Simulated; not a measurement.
## ScCo (Pm-3m): from the cell to its phonons

Wanted: phonon frequencies of ScCo (Pm-3m) and what follows from them.

Main program and level: unnamed code; DFT PBEsol, scalar-relativistic, plane waves, PAW; PAW set soft_1.

## 1. The structure

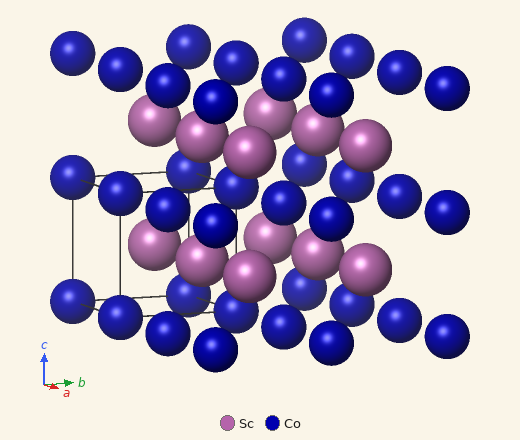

The cell as given, slightly off an axis (scandium purple, cobalt blue). 3×2×2 cells are drawn. Some periodic images of atoms are drawn too.

Structure file:

```cif
data_structure
_symmetry_space_group_name_H-M 'Pm-3m'
_symmetry_Int_Tables_number 221
_cell_length_a 3.1450
_cell_length_b 3.1450
_cell_length_c 3.1450
_cell_angle_alpha 90.000
_cell_angle_beta 90.000
_cell_angle_gamma 90.000
_cell_volume 31.11
loop_
_atom_site_label
_atom_site_type_symbol
_atom_site_symmetry_multiplicity
_atom_site_Wyckoff_symbol
_atom_site_fract_x
_atom_site_fract_y
_atom_site_fract_z
_atom_site_occupancy
Sc1 Sc 1 b 0.50000 0.50000 0.50000 1
Co1 Co 1 a 0.00000 0.00000 0.00000 1
```

## 2. Relaxation

The cell and atoms are relaxed, since residual forces and stress would shift the frequencies.

File input.yaml:

```yaml
crystal:
  lattice:
    - [3.145, 0.0, 0.0]
    - [0.0, 3.145, 0.0]
    - [0.0, 0.0, 3.145]
  atoms:
    - { symbol: Sc, position: [0.5, 0.5, 0.5], spin: -0.15 }
    - { symbol: Co, position: [0.0, 0.0, 0.0], spin: 0.67 }
kpoints:
  mp_grid: { grid: [14, 14, 14] }
hamiltonian:
  xc: pbesol
  pseudopotentials: { kind: paw, paw: { folder: soft_1 }, xc_functional: pbe }
scf:
  occupations: { method: gaussian, width: 0.1 }
output:
  forces: true
  stress: true
  eigenvalues: true
  populations: true
magnetization:
  spin_polarized: true
relax:
  adjacent_minimum: "off"
  f_tol: 0.005
  max_steps: 80
  cell: { stress_tol: 0.05 }
```

Launch:

```sh
dft run input.yaml --threads 4 --pin off --max-ram 10240MiB --backend cpu --events-out ev --progress --plain --runs-dir out
```

Numbers of over 12 decimals in the logs are rounded to 6 here.

What it wrote:

```text
Engine: dft, aarch64-unknown-linux-gnu
Pseudopotentials: kind: paw
Pseudopotential: Sc, paw, valence charge 11, recommended cutoff 420 eV (normal), soft_1/Sc.paw
Pseudopotential: Co, paw, valence charge 17, recommended cutoff 420 eV (normal), soft_1/Co.paw
Functional definition: PBEsol
  exchange = pbesol_x
  correlation = pbesol_c
Crystal: 2 atoms, lattice volume = 31.107 Å³
Basis set: ecut = 420 eV, 619 PW (Γ), exchange–correlation on 48×48×48 points (8 copies of the dense FFT grid, shifted against one another)
Bands: 19, of which v1, the nominal top of the filled ones, is band 14 counted from 1 (13 counted from 0)
Symmetry: 48 space group operations
Space group: Pm-3m (ITA 221), of the structure as read, at distance tolerance 3.1e-5 Å
Magnetic group: BNS 221.92 (UNI 1594), of the structure as read, at distance tolerance 3.1e-5 Å
k-points: 120 of 2744
Non-local potential: Sc, projectors of the file, l = 0: 3, l = 1: 2, l = 2: 3, l = 3: 1
Non-local potential: Co, projectors of the file, l = 0: 3, l = 1: 2, l = 2: 3, l = 3: 1
PAW form: soft (Blöchl's): semilocal exchange-correlation on the pseudo side does not see the compensation charge
PAW frozen core: Sc, regenerated for the run's functional, and the local potential with it (the file was generated under x = pbe(κ = 0.804, μ = 0.219515), c = pbe(β = 0.066725))
PAW frozen core: Co, regenerated for the run's functional, and the local potential with it (the file was generated under x = pbe(κ = 0.804, μ = 0.219515), c = pbe(β = 0.066725))
PAW one-centre angular grid: Sc, 590 points (default); XC on 64 Gauss nodes
PAW one-centre angular grid: Co, 590 points (default); XC on 64 Gauss nodes
Initial density: superposition of atomic densities (chi_scale 0.1, normalization cell)
Starting moments: Σ|m| = 0.82 μB on 2 of 2 sites
Initial wavefunctions: pseudopotential atomic-orbital guess
Functional: x = pbesol(κ = 0.804, μ = 0.123457), c = pbesol(β = 0.046)
iter 1 solved again at ethr=2.20e-3 eV; its pass at ethr=3.10e-3 eV (dr2=6.16e-1 eV) is discarded
SCF iter   1: F=—  HF=-7204.207639 eV  |F-HF|=—  |Δ(HF+E_count)|=         —  Δρ=2.95e-2 (↑2.55e-2 ↓2.95e-2)  dr2=6.16e-1  dr2_m=7.25e-3  M=0.331 μB ∫|m|=0.809 μB  β_m=0.30  ethr=2.20e-3  ⟨swp⟩=1.0  Hψ=24048  notcnv=0
Mixer restart at iter 1: flushing history
preconditioner: auto → none  [metal: Δε(μ)=0.005 eV  Ē_g=12.953 eV  σ=0.100 eV  W_gap=0.03  n_scr=6 (ndim 8)  ℏωp=28.2 eV  f_vac=0.000  D(μ)=1.96/eV (n_scr^D=18)  sad-step TF]
SCF iter   2: F=—  HF=-7204.071171 eV  |F-HF|=—  |Δ(HF+E_count)|=   1.36e-1  Δρ=2.54e-2 (↑1.85e-2 ↓2.54e-2)  dr2=5.79e-1  dr2_m=6.80e-3  M=0.296 μB ∫|m|=0.811 μB  β_m=0.34  ethr=2.20e-3  ⟨swp⟩=2.0  Hψ=7004  notcnv=0
SCF iter   3: F=—  HF=-7204.581695 eV  |F-HF|=—  |Δ(HF+E_count)|=   5.11e-1  Δρ=1.14e-2 (↑1.14e-2 ↓1.13e-2)  dr2=5.32e-2  dr2_m=9.41e-3  M=0.233 μB ∫|m|=0.803 μB  β_m=0.37  ethr=2.07e-3  ⟨swp⟩=2.7  Hψ=8699  notcnv=0  defer=172
SCF iter   4: F=—  HF=-7204.884128 eV  |F-HF|=—  |Δ(HF+E_count)|=         —  Δρ=2.29e-2 (↑8.74e-3 ↓2.29e-2)  dr2=5.51e-2  dr2_m=6.85e-2  M=0.138 μB ∫|m|=0.597 μB  β_m=0.37  ethr=1.90e-4  ⟨swp⟩=2.0  Hψ=7070  notcnv=0  defer=182
Mixer restart at iter 4: flushing history
SCF iter   5: F=—  HF=-7204.991338 eV  |F-HF|=—  |Δ(HF+E_count)|=   1.07e-1  Δρ=1.42e-2 (↑1.42e-2 ↓9.04e-3)  dr2=7.08e-3  dr2_m=3.75e-2  M=0.130 μB ∫|m|=0.570 μB  β_m=0.49  ethr=1.90e-4  ⟨swp⟩=2.0  Hψ=7023  notcnv=0  defer=182
SCF iter   6: F=—  HF=-7204.999714 eV  |F-HF|=—  |Δ(HF+E_count)|=   8.38e-3  Δρ=1.71e-2 (↑5.83e-3 ↓1.71e-2)  dr2=1.29e-1  dr2_m=9.26e-3  M=0.147 μB ∫|m|=0.559 μB  β_m=0.40  ethr=2.53e-5  ⟨swp⟩=2.0  Hψ=10735  notcnv=0  defer=164
SCF iter   7: F=—  HF=-7205.036598 eV  |F-HF|=—  |Δ(HF+E_count)|=   3.69e-2  Δρ=2.71e-3 (↑1.12e-3 ↓2.71e-3)  dr2=8.88e-4  dr2_m=9.59e-4  M=0.139 μB ∫|m|=0.524 μB  β_m=0.68  ethr=2.53e-5  ⟨swp⟩=2.0  Hψ=9077  notcnv=0  defer=164
SCF iter   8: F=—  HF=-7205.038998 eV  |F-HF|=—  |Δ(HF+E_count)|=   2.40e-3  Δρ=1.62e-3 (↑1.62e-3 ↓9.83e-4)  dr2=1.06e-4  dr2_m=4.73e-4  M=0.135 μB ∫|m|=0.485 μB  β_m=0.84  ethr=3.17e-6  ⟨swp⟩=2.0  Hψ=7643  notcnv=0  defer=161
SCF iter   9: F=—  HF=-7205.038945 eV  |F-HF|=—  |Δ(HF+E_count)|=   5.31e-5  Δρ=2.06e-3 (↑2.06e-3 ↓2.39e-4)  dr2=1.25e-3  dr2_m=2.63e-4  M=0.131 μB ∫|m|=0.464 μB  β_m=0.92  ethr=3.80e-7  ⟨swp⟩=2.0  Hψ=7465  notcnv=0  defer=161
SCF iter  10: F=—  HF=-7205.039119 eV  |F-HF|=—  |Δ(HF+E_count)|=   1.74e-4  Δρ=1.63e-3 (↑1.63e-3 ↓3.43e-4)  dr2=7.65e-4  dr2_m=1.33e-4  M=0.128 μB ∫|m|=0.443 μB  β_m=0.83  ethr=3.80e-7  ⟨swp⟩=2.0  Hψ=6957  notcnv=0  defer=161
SCF iter  11: F=—  HF=-7205.039104 eV  |F-HF|=—  |Δ(HF+E_count)|=   1.57e-5  Δρ=4.04e-4 (↑4.04e-4 ↓6.04e-5)  dr2=5.74e-5  dr2_m=9.44e-6  M=0.124 μB ∫|m|=0.422 μB  β_m=0.92  ethr=3.80e-7  ⟨swp⟩=2.3  Hψ=7832  notcnv=0  defer=161
SCF iter  12: F=—  HF=-7205.039115 eV  |F-HF|=—  |Δ(HF+E_count)|=   1.14e-5  Δρ=7.77e-5 (↑5.90e-5 ↓7.77e-5)  dr2=1.18e-7  dr2_m=1.33e-6  M=0.122 μB ∫|m|=0.414 μB  β_m=0.92  ethr=2.05e-7  ⟨swp⟩=1.9  Hψ=5543  notcnv=0  defer=161
SCF iter  13: F=—  HF=-7205.039115 eV  |F-HF|=—  |Δ(HF+E_count)|=   8.40e-8  Δρ=2.61e-5 (↑2.61e-5 ↓4.39e-6)  dr2=2.10e-7  dr2_m=4.88e-8  M=0.122 μB ∫|m|=0.411 μB  β_m=0.96  ethr=4.20e-10  ⟨swp⟩=2.0  Hψ=7982  notcnv=0  defer=161
SCF iter  14: F=—  HF=-7205.039115 eV  |F-HF|=—  |Δ(HF+E_count)|=   4.59e-8  Δρ=4.84e-6 (↑4.84e-6 ↓1.31e-6)  dr2=3.40e-9  dr2_m=2.69e-9  M=0.121 μB ∫|m|=0.410 μB  β_m=0.98  ethr=4.20e-10  ⟨swp⟩=2.1  Hψ=6589  notcnv=0  defer=161
SCF iter  15: F=-7205.039115 eV  HF=-7205.039115 eV  |F-HF|=5.88e-10  |Δ(HF+E_count)|=   1.63e-9  Δρ=1.19e-6 (↑1.19e-6 ↓3.42e-7)  dr2=6.34e-10  dr2_m=5.50e-11  M=0.121 μB ∫|m|=0.410 μB  ethr=1.22e-11  ⟨swp⟩=4.1  Hψ=13685  notcnv=0
SCF 1 converged in 15 iterations: F = -7205.039115 eV  dr2 = 6.34e-10
  greatest PAW one-centre occupation: 1.001 electrons in one spin orbital (limit 2), on the Co atom at site 1 (counted from 0), in its partial waves of l = 1
relax step   1: F+E_penalty+E_count = -7205.03911512 eV  Δ(F+E_penalty+E_count) = +0.000e0 eV  max|allowed force component| = 1.160e-29 eV/Å  Δτ_max = 0.0000 Å  P = -7.945 GPa  Ω = 31.107 Å³  (15 SCF iters, dr2 threshold 1.00e-7 eV, accepted)
Crystal: 2 atoms, lattice volume = 28.363 Å³
Basis set: ecut = 420 eV, 515 PW (Γ), exchange–correlation on 48×48×48 points (8 copies of the dense FFT grid, shifted against one another)
Initial density: handed on by an earlier stage of this run
Starting moments: Σ|m| = 0.82 μB on 2 of 2 sites; this step starts from the density that it was given
[...]
relax step   4: F+E_penalty+E_count = -7205.09622705 eV  Δ(F+E_penalty+E_count) = -1.150e-4 eV  max|allowed force component| = 2.580e-30 eV/Å  Δτ_max = 0.0000 Å  P = -0.003 GPa  Ω = 28.981 Å³  energy of the carried Pulay correction = +4.254e-4 eV  (10 SCF iters, dr2 threshold 2.00e-7 eV, accepted)
Initial wavefunctions: pseudopotential atomic-orbital guess (no wavefunctions were taken with the density)
iter 1 solved again at ethr=1.77e-8 eV; its pass at ethr=3.10e-3 eV (dr2=4.96e-6 eV) is discarded
SCF iter   1: F=—  HF=-7205.095742 eV  |F-HF|=—  |Δ(HF+E_count)|=         —  Δρ=8.57e-5 (↑8.57e-5 ↓8.46e-5)  dr2=6.05e-6  dr2_m=9.86e-11  M=0.000 μB ∫|m|=0.000 μB  β_m=0.65  ethr=1.77e-8  ⟨swp⟩=3.0  Hψ=30679  notcnv=0
preconditioner: auto → none  [metal: Δε(μ)=0.021 eV  Ē_g=12.960 eV  σ=0.100 eV  W_gap=0.11  n_scr=6 (ndim 8)  ℏωp=29.3 eV  f_vac=0.000  D(μ)=1.05/eV (n_scr^D=6)]
SCF iter   2: F=—  HF=-7205.095739 eV  |F-HF|=—  |Δ(HF+E_count)|=   3.35e-6  Δρ=6.66e-5 (↑6.55e-5 ↓6.66e-5)  dr2=3.27e-6  dr2_m=8.53e-11  M=0.000 μB ∫|m|=0.000 μB  β_m=0.41  ethr=1.77e-8  ⟨swp⟩=2.0  Hψ=6034  notcnv=0
SCF iter   3: F=—  HF=-7205.095740 eV  |F-HF|=—  |Δ(HF+E_count)|=   1.20e-6  Δρ=3.32e-5 (↑3.32e-5 ↓3.24e-5)  dr2=6.91e-7  dr2_m=5.05e-11  M=0.000 μB ∫|m|=0.000 μB  β_m=0.40  ethr=1.17e-8  ⟨swp⟩=2.0  Hψ=7762  notcnv=0
SCF iter   4: F=—  HF=-7205.095740 eV  |F-HF|=—  |Δ(HF+E_count)|=   5.58e-8  Δρ=8.07e-6 (↑8.07e-6 ↓7.68e-6)  dr2=1.95e-8  dr2_m=8.00e-11  M=0.000 μB ∫|m|=0.000 μB  β_m=0.58  ethr=2.47e-9  ⟨swp⟩=1.4  Hψ=4684  notcnv=0
SCF iter   5: F=—  HF=-7205.095741 eV  |F-HF|=—  |Δ(HF+E_count)|=   5.14e-7  Δρ=7.32e-6 (↑6.46e-6 ↓7.32e-6)  dr2=5.12e-8  dr2_m=6.19e-11  M=0.000 μB ∫|m|=0.000 μB  β_m=0.58  ethr=6.96e-11  ⟨swp⟩=2.0  Hψ=6038  notcnv=0
SCF iter   6: F=—  HF=-7205.095741 eV  |F-HF|=—  |Δ(HF+E_count)|=   3.95e-7  Δρ=5.13e-6 (↑4.31e-6 ↓5.13e-6)  dr2=2.33e-8  dr2_m=4.71e-11  M=0.000 μB ∫|m|=0.000 μB  β_m=0.75  ethr=6.96e-11  ⟨swp⟩=2.1  Hψ=8012  notcnv=0
SCF iter   7: F=—  HF=-7205.095741 eV  |F-HF|=—  |Δ(HF+E_count)|=   1.38e-7  Δρ=1.91e-6 (↑1.22e-6 ↓1.91e-6)  dr2=2.73e-9  dr2_m=3.32e-11  M=0.000 μB ∫|m|=0.000 μB  β_m=0.88  ethr=6.96e-11  ⟨swp⟩=2.1  Hψ=8008  notcnv=0
SCF iter   8: F=—  HF=-7205.095741 eV  |F-HF|=—  |Δ(HF+E_count)|=   8.91e-9  Δρ=2.53e-7 (↑2.36e-7 ↓2.53e-7)  dr2=6.20e-12  dr2_m=1.42e-11  M=0.000 μB ∫|m|=0.000 μB  β_m=0.94  ethr=9.74e-12  ⟨swp⟩=2.1  Hψ=7988  notcnv=0
SCF iter   9: F=—  HF=-7205.095741 eV  |F-HF|=—  |Δ(HF+E_count)|=  9.09e-13  Δρ=4.42e-7 (↑4.42e-7 ↓2.87e-7)  dr2=8.55e-12  dr2_m=3.49e-11  M=0.000 μB ∫|m|=0.000 μB  β_m=0.94  ethr=1.00e-12  ⟨swp⟩=2.1  Hψ=5912  notcnv=0
SCF iter  10: F=—  HF=-7205.095741 eV  |F-HF|=—  |Δ(HF+E_count)|=  1.00e-11  Δρ=4.12e-7 (↑3.67e-7 ↓4.12e-7)  dr2=7.41e-13  dr2_m=4.02e-11  M=0.000 μB ∫|m|=0.000 μB  β_m=0.95  ethr=1.00e-12  ⟨swp⟩=1.6  Hψ=4929  notcnv=0
SCF iter  11: F=—  HF=-7205.095741 eV  |F-HF|=—  |Δ(HF+E_count)|=  5.46e-12  Δρ=3.89e-7 (↑2.42e-7 ↓3.89e-7)  dr2=5.16e-12  dr2_m=2.64e-11  M=0.000 μB ∫|m|=0.000 μB  β_m=0.97  ethr=1.00e-12  ⟨swp⟩=1.1  Hψ=4615  notcnv=0
SCF iter  12: F=—  HF=-7205.095741 eV  |F-HF|=—  |Δ(HF+E_count)|=    0.00e0  Δρ=1.25e-7 (↑1.25e-7 ↓2.27e-8)  dr2=6.42e-12  dr2_m=7.64e-13  M=-0.000 μB ∫|m|=0.000 μB  β_m=0.89  ethr=1.00e-12  ⟨swp⟩=2.0  Hψ=5954  notcnv=0
SCF iter  13: F=-7205.095741 eV  HF=-7205.095741 eV  |F-HF|=9.09e-13  |Δ(HF+E_count)|=  2.09e-11  Δρ=2.64e-8 (↑2.46e-8 ↓2.64e-8)  dr2=4.56e-13  dr2_m=4.29e-16  M=0.000 μB ∫|m|=0.000 μB  ethr=1.00e-12  ⟨swp⟩=3.7  Hψ=17345  notcnv=0
the starting moments were not kept: the SCF closed with an absolute magnetisation of 2.8e-7 μB, where they sum to 0.82 μB in size (2 sites). That is at most 0.1 of that sum. Measured as dr2_m measures the in/out step, that magnetisation stands 9.2e-14 eV from none, at or under the dr2_threshold of 2.0e-11 eV: it is no larger than a step whose dr2_m would equal this threshold.
SCF 5 converged in 13 iterations: F = -7205.095741 eV  dr2 = 4.56e-13
  greatest PAW one-centre occupation: 1.000 electrons in one spin orbital (limit 2), on the Co atom at site 1 (counted from 0), in its partial waves of l = 1
relax step   5: F+E_penalty+E_count = -7205.09574112 eV  Δ(F+E_penalty+E_count) = +4.859e-4 eV  max|allowed force component| = 2.317e-30 eV/Å  Δτ_max = 0.0000 Å  P = +0.006 GPa  Ω = 28.981 Å³  stress off target by 5.94e-3 GPa  SCF on the basis re-selected at this cell (its energy is not comparable with the rows above)  (13 SCF iters)
basis re-selected at this cell: Δ(F+E_penalty+E_count) = +4.859e-4 eV, ΔP = +0.009 GPa vs the last step (what re-selecting the basis moved, of the pressure what is left beyond the Pulay correction that the steps carried, after the strain that the cell walked since its last selection, with what the two solves' SCF thresholds leave and, on support functions, any second-order correction that the steps lacked; it is no m [...]
SCF converged after 13 iterations
Magnetization: 0.0000 μB (14.0000 up, 14.0000 down)
Absolute magnetization: 0.0000 μB (∫|ρ↑−ρ↓|, with the PAW one-centre terms)
Spin contamination: 0.0000 ħ² per cell (⟨S²⟩ above its minimum at these occupations)
Per-site moments (μB) at R_I (Å): [(-4.414339086587562e-8, 1.097302), (1.846794319696687e-7, 1.097302)]
Free energy (F): -7205.095741 eV
Harris-Foulkes:  -7205.095741 eV  (|F-HF|=9.09e-13)
Internal energy: -7205.090489 eV  (E = F + TS)
E sigma→0 (E₀):  -7205.093115 eV
Entropy (-TS):   -0.005252 eV (-2.626 meV/atom)
Fermi energy:    14.819875 eV
--- Per-component energies (eV) ---
  E_band       = -402.267402
  E_kinetic    = 505.288190
  E_local      = -3819.622104  (includes V_loc(G=0)·N_el)
  E_nonlocal   = 581.699073
  E_hartree    = 1643.493480
  E_xc         = -178.109349
  E_vxc        = -225.310615  (∫ρ·V_xc dr)
  E_paw        = -2508.438051  (= ΣΔE_a)
  E_vpaw       = -731.308871  (= ΣTr[D̂ρ^β])
  E_aug_tail   = 0.000018  (compensation charges beyond the density's cutoff)
  E_ewald      = -3429.719191
  E_core_change = 0.317445  (= ΣΔE_core)
  E_smearing   = -0.005252  (= −TS)
  E_closure    = 0.000000  (closes the sum)
  Σ components = -7205.095741   (vs F -7205.095741, Δ=0.00e0)
--- Forces (eV/Å), atoms counted from 1 ---
  atom   1  Sc     0.00000000    -0.00000000    -0.00000000
  atom   2  Co    -0.00000000     0.00000000     0.00000000
  max |Σ_I F_I| component: 3.78e-30 eV/Å
--- Stress (GPa, compression-positive) ---
        0.005943      -0.000000      -0.000000
       -0.000000       0.005943      -0.000000
       -0.000000      -0.000000       0.005943
  P = ⅓ Tr σ = 0.0059 GPa (0.059 kbar)
--- Band table (eV; the first three rows and the last of 240) ---
  k-point 0 ↑: bands = [... 10 lower, 11.8147, 13.9115, 13.9115, 13.9115, 16.7128, 16.7128, 19.4371, 19.4371, ... 1 higher]
  k-point 1 ↑: bands = [... 10 lower, 11.8591, 13.9029, 13.9029, 13.9246, 16.6673, 16.7259, 19.2408, 19.2408, ... 1 higher]
  k-point 2 ↑: bands = [... 10 lower, 11.9804, 13.8795, 13.8795, 13.9618, 16.5344, 16.7398, 18.7772, 18.7772, ... 1 higher]
  k-point 119 ↓: bands = [... 10 lower, 13.0653, 13.6783, 13.6783, 13.6783, 14.5566, 14.5566, 20.1462, 20.1462, ... 1 higher]
--- Relaxed structure (4 steps of the walk, 4 accepted, 1 SCFs on fresh bases) ---
  F+E_penalty+E_count = -7205.09574112 eV   max|allowed force component| = 2.317e-30 eV/Å   (the final SCF, on the basis selected at the relaxed cell)
  cell:  # Å, volume = 28.9811 Å³
    - [3.071650, 0, 0]
    - [0, 3.071650, 0]
    - [0, 0, 3.071650]
  atoms:
    - { symbol: Sc, position: [0.5, 0.5, 0.5] }
    - { symbol: Co, position: [0, 0, 0] }
--- Löwdin populations: 2 sites ---
  site symbol       q [e]    m [muB]
     0     Sc     10.9130    -0.0000
     1     Co     16.8194     0.0000
  spilling = 0.009559 (of n_electrons = 28.000000)
```

Run time: 15 s. Hardware: 4 threads of Arm Neoverse V2, shared host; peak memory 0.45 GiB.

The steps of the relaxation:

| step | energy less that of the first step (eV) | largest force component (eV/Å) | pressure (GPa) | volume (Å³) |
| --- | --- | --- | --- | --- |
| 1 | 0.0000 | 0.0000 | -7.94 | 31.11 |
| 2 | -0.0516 | 0.0000 | 2.99 | 28.36 |
| 3 | -0.0570 | 0.0000 | -0.38 | 29.06 |
| 4 | -0.0571 | 0.0000 | 0.00 | 28.98 |
| 5* | -0.0566 | 0.0000 | 0.01 | 28.98 |

Relaxation steps marked * repeat the geometry before them on a plane-wave basis chosen anew for their cell, so energy and pressure can jump there.

The run keeps the 48 symmetry operations that it works with, so distortions that break them were not tested.

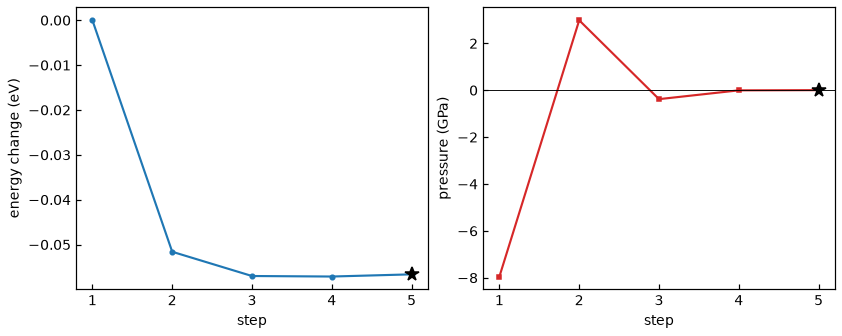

Energy and pressure along the relaxation. Stars mark steps on a basis chosen anew.

| conventional cell, symmetrised | before | after | change |
| --- | --- | --- | --- |
| a (Å) | 3.145 | 3.072 | -2.3 % |
| b (Å) | 3.145 | 3.072 | -2.3 % |
| c (Å) | 3.145 | 3.072 | -2.3 % |
| volume (Å³/atom) | 15.55 | 14.49 | -6.8 % |

Final coordinates:

```
Sc Co
1.0
     3.07165    0.00000    0.00000
     0.00000    3.07165    0.00000
     0.00000    0.00000    3.07165
Sc Co
1 1
Direct
  0.50000 0.50000 0.50000
  0.00000 0.00000 0.00000
```

This step gave:

* pressure: 0.005943 GPa
* volume per atom: 14.49 Å³
* gap on the k-mesh: 0 eV

In this step the volume went from 15.55 to 14.49 Å³/atom.

## 3. Tight relaxation

Phonons need a cell at rest on their own settings, so the relaxation is repeated with tight tolerances on forces and stress on the k mesh and occupations of the first response run.

File input.yaml:

```yaml
crystal:
  lattice:
    - [3.0716497129, 0.0, 0.0]
    - [0.0, 3.0716497129, 0.0]
    - [0.0, 0.0, 3.0716497129]
  atoms:
    - { symbol: Sc, position: [0.5, 0.5, 0.5] }
    - { symbol: Co, position: [0.0, 0.0, 0.0] }
kpoints:
  mp_grid: { grid: [16, 16, 16] }
hamiltonian:
  xc: pbesol
  pseudopotentials: { kind: paw, paw: { folder: soft_1 }, xc_functional: pbe }
scf:
  occupations: { method: methfessel_paxton, width: 0.2 }
output:
  forces: true
  stress: true
  eigenvalues: true
relax:
  adjacent_minimum: "off"
  f_tol: 0.001
  max_steps: 60
  cell: { stress_tol: 0.01 }
```

What it wrote:

```text
[...]
Crystal: 2 atoms, lattice volume = 28.981 Å³
Basis set: ecut = 420 eV, 587 PW (Γ), exchange–correlation on 48×48×48 points (8 copies of the dense FFT grid, shifted against one another)
Bands: 18, of which v1, the nominal top of the filled ones, is band 14 counted from 1 (13 counted from 0)
Symmetry: 48 space group operations
[...]
k-points: 165 of 4096
[...]
k-point 164: bands = [... 10 lower, 13.0636, 13.6780, 13.6780, 13.6780, 14.5542, 14.5542, 20.1451, 20.1451]
--- Relaxed structure (1 steps of the walk, 1 accepted, 1 SCFs on fresh bases) ---
[...]
cell:  # Å, volume = 28.9811 Å³
    - [3.0716497129, 0.0, 0.0]
    - [0.0, 3.0716497129, 0.0]
    - [0.0, 0.0, 3.0716497129]
  atoms:
    - { symbol: Sc, position: [0.5, 0.5, 0.5] }
    - { symbol: Co, position: [0.0, 0.0, 0.0] }
[key lines of the parts left out:]
SCF converged after 5 iterations
Free energy (F): -7205.093611 eV
Fermi energy:    14.810148 eV
P = ⅓ Tr σ = 0.0027 GPa (0.027 kbar)
```

Wall time 2.6 s (4 threads); peak memory 0.4 GiB.

Little changed from the start: no atom moved by 0.005 Å and no cell edge by 0.1 %.

This step gave:

```
pressure : 0.002653 GPa
```

The forces vanish by symmetry and the pressure is 0.003 GPa, within the tolerances set. The cell now holds 14.49 Å³/atom.

[end of part 1 of 2]

[Logs are printed without paths, hosts, clocks, repeated set-up lines and the standing remarks that a program may print on its own settings, such as how far it seeks lower states.]

[Hosts, paths, dates, database ids (printed as entryN), source tags and the programs' standing remarks are cut or masked in the printed files.]
